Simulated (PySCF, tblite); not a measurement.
# C4H9GaS: geometry, infrared bands and NMR shifts

What infrared bands and NMR shifts should C4H9GaS (`CS/C=[C](/C)[GaH2]`) show?

Programs: tblite 0.8.0 and PySCF 2.14.0, with density-fitted response routines of our own. Each step states its level of theory. These are calculated values for one molecule in the gas phase, unless marked as measured. Atoms are numbered from 0 throughout.

## 1. The molecule as given

15 atoms, charge 0, multiplicity 1; geometry from: force field or distance geometry start.

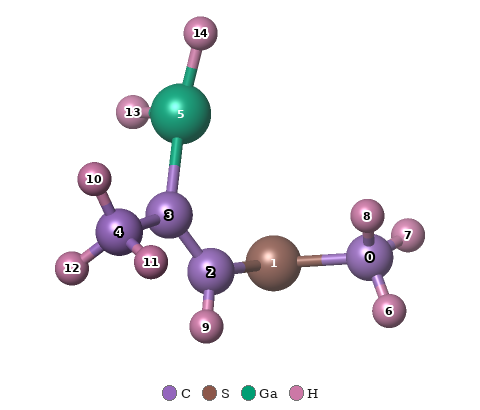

As it starts; carbon purple, sulfur brown, gallium teal, hydrogen pink, atoms numbered.

## 2. Relaxing the molecule with GFN2-xTB

Job settings and geometry (Å):

```
{"job": {"kind": "relax", "xc": "GFN2-xTB", "basis": "xTB"}, "charge": 0, "multiplicity": 1}
C      2.685500    -0.747100     0.372800
S      1.542200    -0.290200    -0.974700
C     -0.098900    -0.746800    -0.433700
C     -0.994500     0.123000     0.000300
C     -2.334200    -0.438500     0.415300
Ga    -0.406300     2.060300     0.082800
H      2.808000    -1.827000     0.474900
H      3.657800    -0.215500     0.207600
H      2.218400    -0.388300     1.321600
H     -0.373000    -1.790200    -0.494600
H     -2.938600     0.340900     0.918400
H     -2.222800    -1.318600     1.086100
H     -2.860600    -0.733300    -0.521500
H     -0.437300     2.773200    -1.421400
H     -0.250100     3.206100     1.001700
```

Command:

```
$ OMP_NUM_THREADS=1 python probes_run.py task.json out
```

One launch serves the whole session: the jobs run in the order shown.

The log of the run:

```text
step      E/eV     max force
  0    -476.35805    2.178
  1    -476.51167    1.505
  2    -476.63465    0.784
  3    -476.67304    0.543
  4    -476.70919    0.596
  5    -476.74668    0.535
  6    -476.78654    0.663
  7    -476.82752    0.532
  8    -476.86229    0.532
  9    -476.89395    0.656
 10    -476.93016    0.607
 11    -476.96667    0.556
 12    -476.99405    0.393
 13    -477.01177    0.364
 14    -477.02487    0.370
 15    -477.03896    0.286
 16    -477.04775    0.216
 17    -477.05264    0.273
 18    -477.05735    0.285
 19    -477.06328    0.252
 20    -477.07075    0.234
 21    -477.07731    0.235
 22    -477.08218    0.207
 23    -477.08617    0.160
 24    -477.08981    0.168
 25    -477.09375    0.144
 26    -477.09798    0.212
 27    -477.10252    0.218
 28    -477.10781    0.207
 29    -477.11396    0.207
 30    -477.12041    0.193
 31    -477.12662    0.224
 32    -477.13230    0.179
 33    -477.13711    0.161
 34    -477.14134    0.147
 35    -477.14572    0.176
 36    -477.15048    0.237
 37    -477.15488    0.191
 38    -477.15824    0.142
 39    -477.16031    0.119
 40    -477.16217    0.143
 41    -477.16459    0.168
 42    -477.16879    0.174
 43    -477.17459    0.229
 44    -477.18154    0.219
 45    -477.18918    0.313
 46    -477.19656    0.342
 47    -477.20243    0.252
 48    -477.20635    0.141
 49    -477.20840    0.147
 50    -477.21071    0.157
 51    -477.21338    0.137
 52    -477.21596    0.081
 53    -477.21741    0.060
 54    -477.21820    0.064
 55    -477.21882    0.058
 56    -477.21972    0.060
 57    -477.22072    0.056
 58    -477.22156    0.076
 59    -477.22226    0.087
 60    -477.22307    0.075
 61    -477.22402    0.060
 62    -477.22490    0.048
 63    -477.22547    0.049
 64    -477.22587    0.055
 65    -477.22640    0.061
 66    -477.22734    0.068
 67    -477.22871    0.078
 68    -477.23008    0.085
 69    -477.23102    0.073
 70    -477.23169    0.056
 71    -477.23231    0.067
 72    -477.23311    0.062
 73    -477.23407    0.066
 74    -477.23490    0.065
 75    -477.23569    0.072
 76    -477.23667    0.090
 77    -477.23759    0.093
 78    -477.23833    0.078
 79    -477.23883    0.061
 80    -477.23945    0.054
 81    -477.24006    0.052
 82    -477.24059    0.052
 83    -477.24115    0.061
 84    -477.24206    0.074
 85    -477.24327    0.092
 86    -477.24468    0.081
 87    -477.24556    0.072
 88    -477.24608    0.056
 89    -477.24651    0.070
 90    -477.24717    0.076
 91    -477.24814    0.062
 92    -477.24911    0.056
 93    -477.24946    0.050
 94    -477.24983    0.050
 95    -477.25027    0.065
 96    -477.25067    0.069
 97    -477.25105    0.037
 98    -477.25124    0.033
 99    -477.25139    0.026
100    -477.25153    0.031
101    -477.25168    0.019
102    -477.25178    0.023
103    -477.25183    0.019
104    -477.25188    0.016
105    -477.25193    0.019
106    -477.25200    0.023
107    -477.25206    0.020
108    -477.25211    0.021
109    -477.25214    0.017
110    -477.25218    0.018
111    -477.25224    0.023
112    -477.25232    0.018
113    -477.25238    0.016
114    -477.25242    0.015
115    -477.25245    0.013
116    -477.25248    0.014
117    -477.25250    0.010
```

Step by step: (not every step is listed)

```csv
step,energy from step 0 (eV),largest force (eV/Å)
0,0.0000,2.1780
1,-0.1536,1.5054
2,-0.2766,0.7839
3,-0.3150,0.5432
4,-0.3511,0.5956
5,-0.3886,0.5351
6,-0.4285,0.6625
7,-0.4695,0.5317
8,-0.5042,0.5317
18,-0.6993,0.2846
28,-0.7498,0.2069
38,-0.8002,0.1416
48,-0.8483,0.1407
58,-0.8635,0.0761
68,-0.8720,0.0854
78,-0.8803,0.0777
88,-0.8880,0.0563
98,-0.8932,0.0329
108,-0.8941,0.0207
112,-0.8943,0.0177
113,-0.8943,0.0164
114,-0.8944,0.0150
115,-0.8944,0.0132
116,-0.8944,0.0136
117,-0.8945,0.0099
```

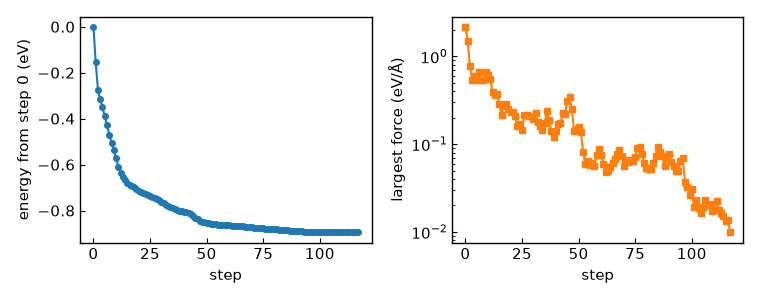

Energy and force, step by step.

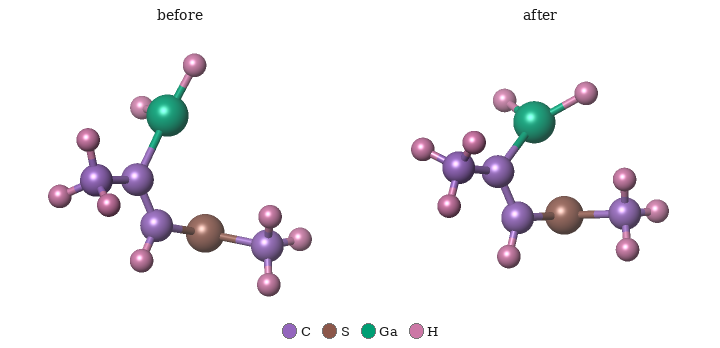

The geometry before (left) and after (right).

Close pairs (by a distance rule), those that changed most:

```csv
bond,before (Å),after (Å),change (Å)
S1–Ga5,3.231,2.524,-0.707
Ga5–H13,1.665,1.557,-0.108
Ga5–H14,1.477,1.568,+0.091
C0–H7,1.120,1.086,-0.035
C0–H8,1.117,1.091,-0.026
C4–H12,1.114,1.091,-0.023
C4–H11,1.112,1.091,-0.021
C4–H10,1.107,1.091,-0.016
```

The next job starts from the end point, and lists it.

## 3. Infrared spectrum with GFN2-xTB

Job settings and geometry (Å):

```
{"job": {"kind": "ir", "xc": "GFN2-xTB", "basis": "xTB"}, "charge": 0, "multiplicity": 1}
C      2.390219    -0.354962     0.525796
S      1.429986    -0.177493    -1.017092
C     -0.121674    -0.892985    -0.476935
C     -1.033123    -0.021023    -0.041243
C     -2.373204    -0.478080     0.445071
Ga    -0.050135     1.742494    -0.315224
H      2.477081    -1.412228     0.755708
H      3.372080     0.070031     0.340948
H      1.887745     0.178126     1.333650
H     -0.196777    -1.969792    -0.562832
H     -2.513323    -0.161326     1.479497
H     -2.482571    -1.561727     0.381905
H     -3.155211    -0.004248    -0.149747
H     -0.380984     2.656667    -1.531629
H      0.745477     2.394537     0.867767
```

The log of the run:

```text
mode    cm-1     km/mol
  1      90.7      1.06
  2     117.0      0.73
  3     137.6      0.69
  4     155.2      0.12
  5     193.5     23.28
  6     223.1      6.63
  7     237.7      0.46
  8     300.9      7.45
  9     341.5     14.41
 10     368.6      6.54
 11     442.6    139.95
 12     477.1     10.52
 13     494.9    276.16
 14     700.7    250.56
 15     706.5    174.24
 16     770.1      5.58
 17     783.2     35.95
 18     942.6      2.87
 19     945.0     15.03
 20     996.6      5.60
 21    1003.6      7.58
 22    1106.7     25.05
 23    1185.6      6.62
 24    1305.7      0.44
 25    1384.0      4.30
 26    1424.2      6.15
 27    1436.3      7.40
 28    1462.5      7.46
 29    1466.2     11.09
 30    1587.7     13.24
 31    1610.8    269.66
 32    1684.3    537.64
 33    2966.6      3.49
 34    2985.1     15.56
 35    2988.7     36.81
 36    2997.6      7.58
 37    3014.0     51.27
 38    3042.2      1.04
 39    3051.4      2.66
```

The strongest bands and the atoms that carry them (share of the mass-weighted mode):

```csv
cm⁻¹,km/mol,atoms
443,139.9,"H14 33 %, H13 28 %, C3 25 %"
495,276.2,"H14 55 %, H13 37 %"
701,250.6,"H14 31 %, H13 26 %, C0 24 %, S1 14 %"
706,174.2,"C0 34 %, H14 23 %, S1 18 %, H13 17 %"
1611,269.7,"H14 78 %, H13 12 %"
1684,537.6,"H13 85 %, H14 13 %"
2989,36.8,H11 92 %
3014,51.3,H9 92 %
```

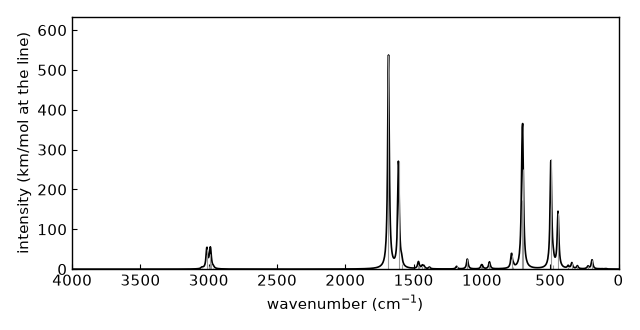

The infrared spectrum from these modes, unscaled. Lines are broadened to a width of 14 cm⁻¹ (Lorentzian).

## 4. NMR shieldings: PBE0/pcSseg-1

Settings changed since step 3:

```diff
@@ -1,2 +1,2 @@
-{"job": {"kind": "ir", "xc": "GFN2-xTB", "basis": "xTB"}, "charge": 0, "multiplicity": 1}
+{"job": {"kind": "nmr", "xc": "PBE0", "basis": "pcSseg-1"}, "charge": 0, "multiplicity": 1}
 C      2.390219    -0.354962     0.525796
```

Level: GIAO PBE0/pcSseg-1 NMR shielding, non-relativistic, gas phase.

The log of the run:

```text
coarse grid: 56704 points
cycle   1  E = -2479.9392085315  dE = -2.215e-02  |g| = 9.711e-01  |ddm| = 3.672e+00
cycle   2  E = -2479.8895508451  dE =  4.966e-02  |g| = 1.115e+00  |ddm| = 1.083e+00
cycle   3  E = -2480.0201677643  dE = -1.306e-01  |g| = 1.148e-01  |ddm| = 7.236e-01
cycle   4  E = -2480.0220136473  dE = -1.846e-03  |g| = 6.898e-02  |ddm| = 1.542e-01
cycle   5  E = -2480.0231546152  dE = -1.141e-03  |g| = 1.098e-02  |ddm| = 6.609e-02
cycle   6  E = -2480.0231854984  dE = -3.088e-05  |g| = 3.245e-03  |ddm| = 1.714e-02
cycle   7  E = -2480.0231879787  dE = -2.480e-06  |g| = 1.027e-03  |ddm| = 4.436e-03
final grid: 118216 points
cycle   8  E = -2480.0231659179  dE =  1.813e-07  |g| = 1.405e-03  |ddm| = 3.579e-03
cycle   9  E = -2480.0231653232  dE =  5.947e-07  |g| = 2.055e-03  |ddm| = 4.100e-03
cycle  10  E = -2480.0231664488  dE = -1.126e-06  |g| = 7.897e-05  |ddm| = 2.393e-03
cycle  11  E = -2480.0231664507  dE = -1.851e-09  |g| = 1.403e-05  |ddm| = 1.420e-04
cycle  12  E = -2480.0231664507  dE = -1.728e-11  |g| = 5.630e-06  |ddm| = 1.478e-05
converged SCF energy = -2480.0231664507

GIAO shielding tensors (ppm)
atom      isotropic    diamagn.    paramagn.     s11        s22        s33       span
  0 C      154.875     251.663     -96.789    127.962    152.912    183.749     55.787
  1 S      545.603    1058.157    -512.554    407.742    509.324    719.741    311.999
  2 C       54.988     259.249    -204.260    -45.552    101.883    108.635    154.187
  3 C      -11.486     263.143    -274.629   -124.966    -51.160    141.667    266.632
  4 C      157.911     246.662     -88.751    142.618    147.314    183.800     41.182
  5 Ga    1431.504    2637.026   -1205.522   1298.555   1486.072   1509.885    211.331
  6 H       29.130      30.130      -1.000     24.530     26.891     35.970     11.440
  7 H       29.620      29.218       0.402     25.031     25.955     37.875     12.845
  8 H       28.955      30.516      -1.561     23.833     29.585     33.448      9.614
  9 H       25.422      33.884      -8.462     22.188     26.100     27.977      5.789
 10 H       29.348      28.820       0.528     25.649     27.973     34.422      8.773
 11 H       29.551      29.360       0.190     26.025     28.305     34.322      8.297
 12 H       29.355      28.038       1.318     25.435     27.784     34.846      9.411
 13 H       26.292      28.336      -2.044     20.240     22.004     36.632     16.391
 14 H       26.452      28.552      -2.101     20.351     23.341     35.663     15.311
```

Run time: 25 s. Hardware: 1 thread of Arm Neoverse V2, shared host; peak memory 0.76 GiB.

Shifts follow as δ = σ(reference) − σ, with reference shieldings (ppm) from runs at the same level and on the same kind of geometry: 1H TMS 31.72, 13C TMS 186.9, 33S CS2 504. The references are single molecules in the gas phase. Atoms listed in one row are averaged.

```csv
atoms,environment,σ (ppm),δ (ppm)
C3,fully substituted alkene carbon,-11.5,198.4
C2,alkene CH,55.0,131.9
C0,methyl carbon bonded to S,154.9,32.1
C4,allylic methyl carbon,157.9,29.0
H9,hydrogen on an alkene CH,25.42,6.30
"H13, H14",,26.37,5.35
"H6, H7, H8",hydrogen on a methyl carbon bonded to S,29.24,2.48
"H10, H11, H12",hydrogen on an allylic methyl carbon,29.42,2.30
S1,,546,-42
Ga5,,1432,–
```

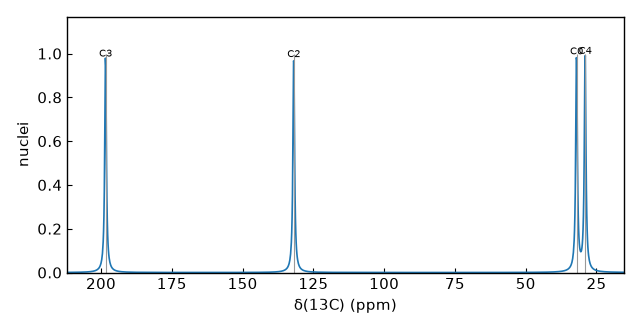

13C lines at the computed shifts, without couplings. Lines are broadened to a width of 0.68 ppm (Lorentzian).

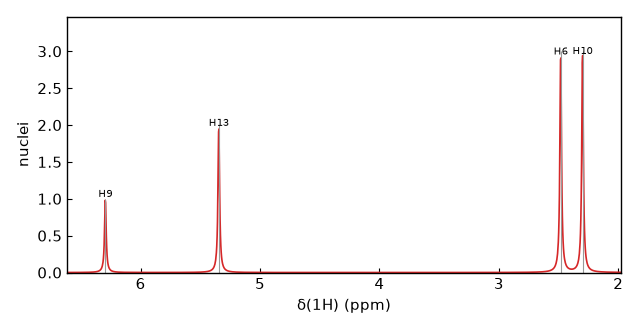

1H lines at the computed shifts, without couplings. Lines are broadened to a width of 0.02 ppm (Lorentzian).

Charges from the same density, by scheme (e):

```csv
atoms,Mulliken,IAO,Hirshfeld,ESP fit
C0,-0.35,-0.50,-0.11,-0.25
S1,-0.04,0.26,0.11,-0.09
C2,-0.23,-0.30,-0.09,-0.22
C3,-0.49,-0.19,-0.09,-0.06
C4,-0.19,-0.42,-0.12,-0.39
Ga5,0.57,0.34,0.27,0.58
```

Hirshfeld charges:

C0 -0.11; S1 0.11; C2 -0.09; C3 -0.09; C4 -0.12; Ga5 0.27; H6 0.05; H7 0.06; H8 0.05; H9 0.04; H10 0.05; H11 0.04; H12 0.05; H13 -0.15; H14 -0.15

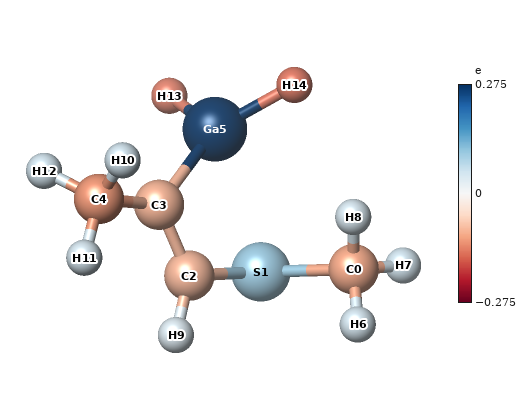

Hirshfeld charges, as colours on the atoms.

Mayer bond orders: C0–S1 0.94, S1–C2 0.99, C2–C3 1.78, C3–C4 1.09, C3–Ga5 0.63.

## 5. Results

```
                                                              quantity                         value
                             strongest single infrared mode (GFN2-xTB)         1684 cm⁻¹, 538 km/mol
                                          zero-point energy (GFN2-xTB)                 67.4 kcal/mol
                                13C shifts against TMS (PBE0/pcSseg-1)  198.4, 131.9, 32.1, 29.0 ppm
1H shifts against TMS (PBE0/pcSseg-1, means over atoms taken as alike)    6.30, 5.35, 2.48, 2.30 ppm
                                33S shifts against CS2 (PBE0/pcSseg-1)                       -42 ppm
                                      shieldings of Ga (PBE0/pcSseg-1)                Ga5 1431.5 ppm
```

What this shows: Over 117 steps the energy fell by 0.894 eV; of the close pairs, S1–Ga5 changed most, 3.231 to 2.524 Å. No mode is imaginary among the 39: a minimum at this level. The strongest single mode, at 1684 cm⁻¹, moves mainly H13. GFN2-xTB is a fitted tight-binding method: band positions and strengths are rough. Its intensities can rank the bands wrongly. The most deshielded hydrogen is H9 (hydrogen on an alkene CH), at 6.30 ppm: a vinylic proton, deshielded by the sp2 carbon and the C=C anisotropy. At PBE0/pcSseg-1: The widest tensor belongs to S1: span 312 ppm, with a paramagnetic part of -513 ppm. Spin-orbit coupling is left out, which matters for shieldings and couplings at and beside the heavy atoms.
